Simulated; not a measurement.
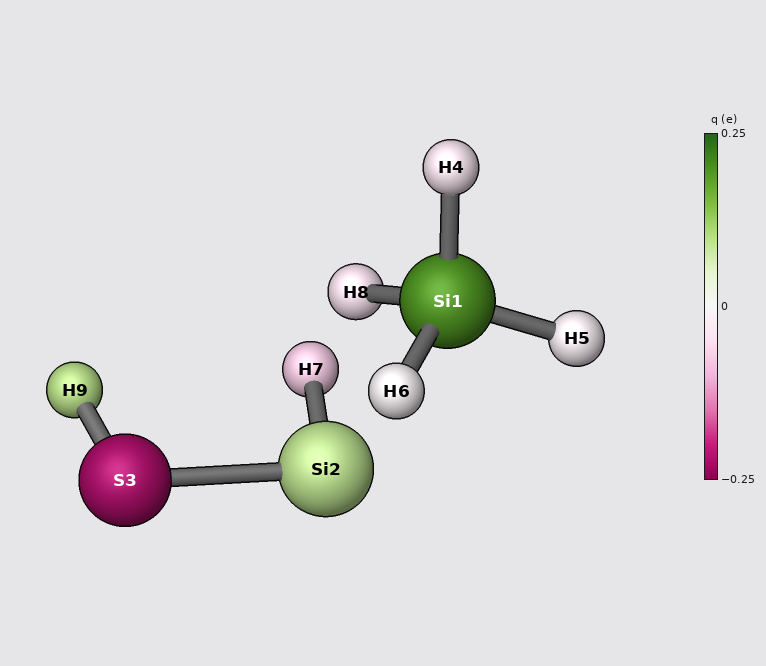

Atoms are coloured by their Mulliken charges. The geometry was computed by an optimisation with PBE-D4/def2-SVP. No frequency run is at hand to confirm it as a minimum. Level of theory: RKS PBE-D4/def2-SVP.

List the Mulliken charges.

| atom | value (e) |
| --- | --- |
| Si1 | 0.20 |
| Si2 | 0.09 |
| S3 | −0.22 |
| H4 | −0.03 |
| H5 | −0.01 |
| H6 | −0.01 |
| H7 | −0.07 |
| H8 | −0.04 |
| H9 | 0.09 |

Mulliken values depend strongly on the basis set and can even reverse the polarity of a bond.

Timing: the run behind this (9 atoms in its input) took 37 s (wall time) on 2 threads of Intel Xeon at 2.5 GHz. The host was shared with other jobs. The program was a development build.
